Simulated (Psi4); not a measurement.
Interaction calculation of BSiO2F (part 1 of 2)

BSiO2F, SMILES O=[Si].O=BF, computed with TPSS/aug-cc-pVDZ, RKS, dispersion D2 (Psi4 1.11).

The geometry comes from this level: GFN2-xTB.

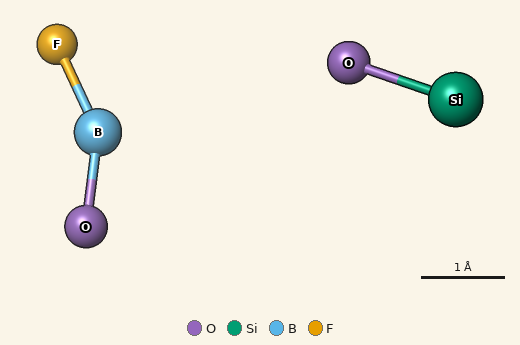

Fig. 1: The input geometry (ball-and-stick view, seen at a tilt). Bond lengths as drawn: B–F 1.31 Å, B–O 1.21 Å and O–Si 1.52 Å.

### The input (input.dat)
```
memory 1600 MB

molecule {
  0 1
  O      0.969220    -0.226610     0.092820
  Si     1.818610    -1.296140    -0.563550
  --
  0 1
  O     -2.711010     0.445660    -0.416220
  B     -2.001130     1.083580     0.330490
  F     -1.862540     2.061920     1.195880
  units angstrom
  symmetry c1
  no_reorient
  no_com
}

set globals {
  basis aug-cc-pVDZ
}

energy_value, wavefunction = energy('tpss-d2', bsse_type='nocp', return_wfn=True)
```

Run as:
```bash
psi4 -n 1 input.dat output.dat
```

### What the program printed
```
Psi4 1.11 release

  //>>>>>>>>>>>>>>>>>>>>>>>>>>>>>>>>>>>//
  //   ManyBody Setup: N-Body Levels 2 //
  //<<<<<<<<<<<<<<<<<<<<<<<<<<<<<<<<<<<//

    Model chemistry "(auto)" (§A):          3
        Number of 1-body computations:      2 (nocp: 2, cp: 0, vmfc_compute: 0)
        Number of 2-body computations:      1 (nocp: 1, cp: 0, vmfc_compute: 0)

    -----------------------------------------------------------------------
                               Psi4 1.11 release

    h
    h
    h

    -----------------------------------------------------------------------

    Memory:     1.5 GiB
    Threads:    1
                ecpint, einsums, f̶o̶r̶t̶e̶, gauxc, gcp, g̶d̶m̶a̶, geometric, g̶p̶u̶_̶d̶f̶c̶c̶,
                i̶n̶t̶e̶g̶r̶a̶t̶o̶r̶x̶x̶, i̶p̶i̶, libefp, m̶d̶i̶, m̶p̶2̶d̶, m̶r̶c̶c̶, ooo,
                o̶p̶e̶n̶f̶e̶r̶m̶i̶o̶n̶p̶s̶i̶4̶, pcmsolver, p̶s̶i̶4̶f̶o̶c̶k̶c̶i̶, p̶s̶i̶x̶a̶s̶,
                p̶y̶e̶i̶n̶s̶u̶m̶s̶, r̶e̶s̶p̶, s̶i̶m̶i̶n̶t̶, s̶n̶s̶m̶p̶2̶,
                v̶2̶r̶d̶m̶_̶c̶a̶s̶s̶c̶f̶

   => Loading Basis Set <=

    Name: AUG-CC-PVDZ
    Role: ORBITAL
    Keyword: BASIS

   => TPSS-D2: Empirical Dispersion <=

        s6 =       1.000000
    alpha6 =      20.000000
       sr6 =       1.100000

         ---------------------------------------------------------
                                   SCF
                              RKS Reference
                        1 Threads,   1525 MiB Core
         ---------------------------------------------------------

  ==> Geometry <==

    Molecular point group: c1
    Full point group: C1

    Geometry (in Bohr), charge = 0, multiplicity = 1:

       Center              X                  Y                   Z               Mass
    ------------   -----------------  -----------------  -----------------  -----------------
         O            1.831560355316    -0.428230837290     0.175404378965    15.994914619570
         SI           3.436674829019    -2.449349620251    -1.064955158002    27.976926534650

  Running in c1 symmetry.

  Rotational constants: A =      4.71367  B =      0.10482  C =      0.10254 [cm^-1]
  Rotational constants: A = 141312.14220  B =   3142.44815  C =   3074.08771 [MHz]
  Nuclear repulsion =   39.112560694880599

  Charge       = 0
  Multiplicity = 1
  Electrons    = 22
  Nalpha       = 11
  Nbeta        = 11

  ==> Algorithm <==

  SCF Algorithm Type is DF.
  DIIS enabled.
  MOM disabled.
  Fractional occupation disabled.
  Guess Type is SAD.
  Energy threshold   = 1.00e-06
  Density threshold  = 1.00e-06
  Integral threshold = 1.00e-12

  ==> Primary Basis <==

  Basis Set: AUG-CC-PVDZ
    Blend: AUG-CC-PVDZ
    Number of shells: 20
    Number of basis functions: 50
    Number of Cartesian functions: 54
    Spherical Harmonics?: true
    Max angular momentum: 2

  ==> DFT Potential <==

   => LibXC <=

    Version 7.1.2

   => Composite Functional: TPSS-D2 <=

    TPSS Meta-GGA XC Functional

    Deriv               =              1
    GGA                 =           TRUE
    Meta                =           TRUE

    Exchange Hybrid     =          FALSE
    MP2 Hybrid          =          FALSE

   => Exchange Functionals <=

    1.0000   XC_MGGA_X_TPSS

   => Correlation Functionals <=

    1.0000   XC_MGGA_C_TPSS

   => LibXC Density Thresholds  <==

    XC_MGGA_C_TPSS:  1.00E-15
    XC_MGGA_X_TPSS:  1.00E-15

   => Molecular Quadrature <=

    Radial Scheme          =       TREUTLER
    Pruning Scheme         =           NONE
    Nuclear Scheme         =       TREUTLER

    Blocking Scheme        =         OCTREE
    BS radius alpha        =              1
    Pruning alpha          =              1
    Radial Points          =             75
    Spherical Points       =            302
    Total Points           =          44330
    Total Blocks           =            406
    Max Points             =            256
    Max Functions          =             50
    Weights Tolerance      =       1.00E-15

   => Loading Basis Set <=

    Name: (AUG-CC-PVDZ AUX)
    Role: JKFIT
    Keyword: DF_BASIS_SCF

  ==> Integral Setup <==

  DFHelper Memory: AOs need 0.005 GiB; user supplied 0.963 GiB.
  SCF_SUBTYPE=INCORE selected. In-core MEM_DF algorithm will be used.
  Using in-core AOs.

  ==> MemDFJK: Density-Fitted J/K Matrices <==

    J tasked:                   Yes
    K tasked:                    No
    wK tasked:                   No
    Memory [MiB]:               986
    Algorithm:                 Core
    Schwarz Cutoff:           1E-12
    Mask sparsity (%):       0.0000
    Fitting Condition:        1E-10

   => Auxiliary Basis Set <=

  Basis Set: (AUG-CC-PVDZ AUX)
    Blend: AUG-CC-PVDZ-JKFIT
    Number of shells: 68
    Number of basis functions: 214
    Number of Cartesian functions: 251
    Spherical Harmonics?: true
    Max angular momentum: 3

  Cached 100.0% of DFT collocation blocks in 0.154 [GiB].

  Minimum eigenvalue in the overlap matrix is 1.5457095502E-03.
  Reciprocal condition number of the overlap matrix is 3.7690438627E-04.
    Using symmetric orthogonalization.

  ==> Pre-Iterations <==

  SCF Guess: Superposition of Atomic Densities via on-the-fly atomic UHF (no occupation information).

   -------------------------
    Irrep   Nso     Nmo
   -------------------------
     A         50      50
   -------------------------
    Total      50      50
   -------------------------

  ==> Iterations <==

                           Total Energy        Delta E     RMS |[F,P]|

   @DF-RKS iter SAD:  -364.26559678151449   -3.64266e+02   0.00000e+00
   @DF-RKS iter   1:  -364.37058375781322   -1.04987e-01   1.87039e-02 DIIS/ADIIS
   @DF-RKS iter   2:  -357.98825869165336    6.38233e+00   5.12388e-02 DIIS/ADIIS
   @DF-RKS iter   3:  -364.65198460536220   -6.66373e+00   1.05617e-02 DIIS/ADIIS
   @DF-RKS iter   4:  -364.73812178374112   -8.61372e-02   3.59866e-03 DIIS/ADIIS
   @DF-RKS iter   5:  -364.75265097875393   -1.45292e-02   1.36114e-03 DIIS/ADIIS
   @DF-RKS iter   6:  -364.75451000866349   -1.85903e-03   8.41264e-05 DIIS
   @DF-RKS iter   7:  -364.75451831602396   -8.30736e-06   2.05170e-06 DIIS
   @DF-RKS iter   8:  -364.75451831916149   -3.13753e-09   5.82695e-07 DIIS
  Energy and wave function converged.

  ==> Post-Iterations <==

   Electrons on quadrature grid:
      Ntotal   =   22.0000032464 ; deviation = 3.246e-06

    Orbital Energies [Eh]
    ---------------------

    Doubly Occupied:

       1A    -65.735976     2A    -18.901487     3A     -5.157967
       4A     -3.534975     5A     -3.534975     6A     -3.529064
       7A     -0.891503     8A     -0.403364     9A     -0.302386
      10A     -0.302386    11A     -0.279885

    Virtual:

      12A     -0.102446    13A     -0.102446    14A     -0.007495
      15A      0.012273    16A      0.038245    17A      0.038245
      18A      0.076452    19A      0.108968    20A      0.108968
      21A      0.151555    22A      0.159616    23A      0.159616
      24A      0.205062    25A      0.205062    26A      0.264202
      27A      0.279366    28A      0.389182    29A      0.389182
      30A      0.401153    31A      0.481039    32A      0.481041
      33A      0.554143    34A      0.554143    35A      0.644035
      36A      0.822568    37A      0.822573    38A      0.840143
      39A      1.012941    40A      1.012941    41A      1.145692
      42A      1.215737    43A      1.215737    44A      1.367522
      45A      2.556393    46A      3.185662    47A      3.185759
      48A      3.259257    49A      3.259257    50A      3.272473

    Final Occupation by Irrep:
              A
    DOCC [    11 ]
    NA   [    11 ]
    NB   [    11 ]

  @DF-RKS Final Energy:  -364.75451831916149

   => Energetics <=

    Nuclear Repulsion Energy =             39.1125606948805995
    One-Electron Energy =                -582.4908347436231679
    Two-Electron Energy =                 208.0887357986300685
    DFT Exchange-Correlation Energy =     -29.4649767494430392
    Empirical Dispersion Energy =          -0.0000033196058962
    VV10 Nonlocal Energy =                  0.0000000000000000
    Total Energy =                       -364.7545183191614910

Computation Completed

Properties will be evaluated at   0.000000,   0.000000,   0.000000 [a0]

Properties computed using the SCF density matrix

 Multipole Moments:

 ------------------------------------------------------------------------------------
     Multipole            Electronic (a.u.)      Nuclear  (a.u.)        Total (a.u.)
 ------------------------------------------------------------------------------------

 L = 1.  Multiply by 2.5417464519 to convert [e a0] to [Debye]
 Dipole X            :        -62.1569766           62.7659304            0.6089538
 Dipole Y            :         36.9499624          -37.7167414           -0.7667790
 Dipole Z            :         13.0355653          -13.5061372           -0.4705718
 Magnitude           :                                                    1.0863759

 ------------------------------------------------------------------------------------

	total time  =          4 seconds =       0.07 minutes

    Psi4 run time: 0:00:03.78

    -----------------------------------------------------------------------
                               Psi4 1.11 release

    h
    h
    h

    -----------------------------------------------------------------------

    Memory:     1.5 GiB
    Threads:    1
                ecpint, einsums, f̶o̶r̶t̶e̶, gauxc, gcp, g̶d̶m̶a̶, geometric, g̶p̶u̶_̶d̶f̶c̶c̶,
                i̶n̶t̶e̶g̶r̶a̶t̶o̶r̶x̶x̶, i̶p̶i̶, libefp, m̶d̶i̶, m̶p̶2̶d̶, m̶r̶c̶c̶, ooo,
                o̶p̶e̶n̶f̶e̶r̶m̶i̶o̶n̶p̶s̶i̶4̶, pcmsolver, p̶s̶i̶4̶f̶o̶c̶k̶c̶i̶, p̶s̶i̶x̶a̶s̶,
                p̶y̶e̶i̶n̶s̶u̶m̶s̶, r̶e̶s̶p̶, s̶i̶m̶i̶n̶t̶, s̶n̶s̶m̶p̶2̶,
                v̶2̶r̶d̶m̶_̶c̶a̶s̶s̶c̶f̶

  ==> Geometry <==

    Molecular point group: c1
    Full point group: C1

    Geometry (in Bohr), charge = 0, multiplicity = 1:

       Center              X                  Y                   Z               Mass
    ------------   -----------------  -----------------  -----------------  -----------------
         O           -5.123066423377     0.842175345072    -0.786541807938    15.994914619570
         B           -3.781587641437     2.047669435024     0.624535587203    11.009305360000
         F           -3.519690497710     3.896464092604     2.259885678913    18.998403162730

  Running in c1 symmetry.

  Rotational constants: A =      0.33469  B =      0.05523  C =      0.04741 [cm^-1]
  Rotational constants: A =  10033.62906  B =   1655.89608  C =   1421.32783 [MHz]
  Nuclear repulsion =   51.241792981872209

  Charge       = 0
  Multiplicity = 1
  Electrons    = 22
  Nalpha       = 11
  Nbeta        = 11

  ==> Primary Basis <==

  Basis Set: AUG-CC-PVDZ
    Blend: AUG-CC-PVDZ
    Number of shells: 27
    Number of basis functions: 69
    Number of Cartesian functions: 75
    Spherical Harmonics?: true
    Max angular momentum: 2

   => Molecular Quadrature <=

    Radial Scheme          =       TREUTLER
    Pruning Scheme         =           NONE
    Nuclear Scheme         =       TREUTLER

    Blocking Scheme        =         OCTREE
    BS radius alpha        =              1
    Pruning alpha          =              1
    Radial Points          =             75
    Spherical Points       =            302
    Total Points           =          66606
    Total Blocks           =            559
    Max Points             =            256
    Max Functions          =             69
    Weights Tolerance      =       1.00E-15

  ==> Integral Setup <==

  DFHelper Memory: AOs need 0.010 GiB; user supplied 0.805 GiB.
  SCF_SUBTYPE=INCORE selected. In-core MEM_DF algorithm will be used.
  Using in-core AOs.

  ==> MemDFJK: Density-Fitted J/K Matrices <==
```

The Psi4 run behind this (5 atoms in its input) took 28 s of wall time on one thread of Intel Xeon Platinum 8259CL (Skylake/Cascade Lake). The host was shared, so the time is rough.
